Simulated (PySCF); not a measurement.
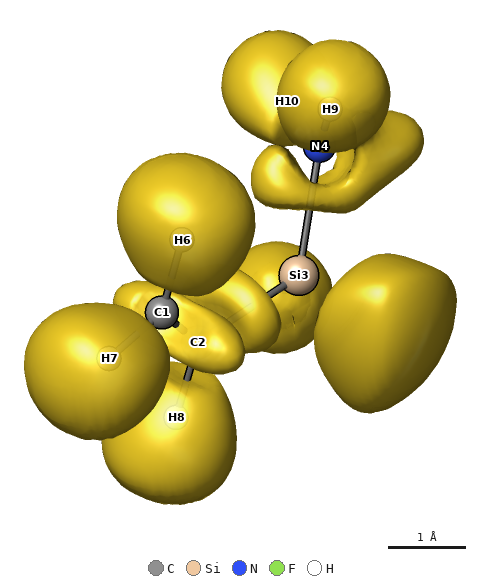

Figure. C2H5FNSi (doublet). Isosurface of the ELF at 0.8 (yellow), seen at an oblique angle. Core shells and regions of very low density are left out.

Geometry: GFN2-xTB.

Level of theory: PySCF 2.14.0, density-fitted response routines, UKS B3LYP, pcH-1 on C F H N Si, non-relativistic, mean-field spin-orbit, GIAO.

```yaml
atoms:
  - { symbol: C, position_ang: [1.7031, -0.4794, 0.3698] }
  - { symbol: C, position_ang: [0.9962, 0.6361, 0.1760] }
  - { symbol: Si, position_ang: [-0.8551, 0.7531, 0.2440] }
  - { symbol: N, position_ang: [-1.9183, -0.5184, -0.1792] }
  - { symbol: F, position_ang: [-1.3312, 1.9471, -0.7557] }
  - { symbol: H, position_ang: [1.2342, -1.4467, 0.4465] }
  - { symbol: H, position_ang: [2.7796, -0.4717, 0.4227] }
  - { symbol: H, position_ang: [1.5304, 1.5778, 0.1326] }
  - { symbol: H, position_ang: [-1.8362, -1.4289, 0.2363] }
  - { symbol: H, position_ang: [-2.2937, -0.5642, -1.1156] }
```

Describe the localisation domains.

Answer. The surface consists of one region between bonded C–C atoms (shared pairs), one region between bonded C–Si atoms (shared pairs), three regions around hydrogen nuclei, one lobe on Si, pointing away from the bonds (non-bonding electrons), one region wrapped around F (its lone pairs, merged into a ring or cap) and one joined region spread over several atoms (H, N), in which their bonds and any lone pairs are merged.

Values along some short contacts:
C–C (1.33 Å): the ELF peaks at about 0.95 between the atoms: a multiple bond. Si–F (1.63 Å): the ELF peaks at about 0.85 in the valence shell of F, 0.5 Å from its nucleus, and is about 0.55 at the midpoint.

Cost: the PySCF run behind this (10 atoms in its input) needed 27 s on one thread of Arm Neoverse V1, with a peak memory of 0.68 GiB. The host was shared with other jobs, which can slow a run.
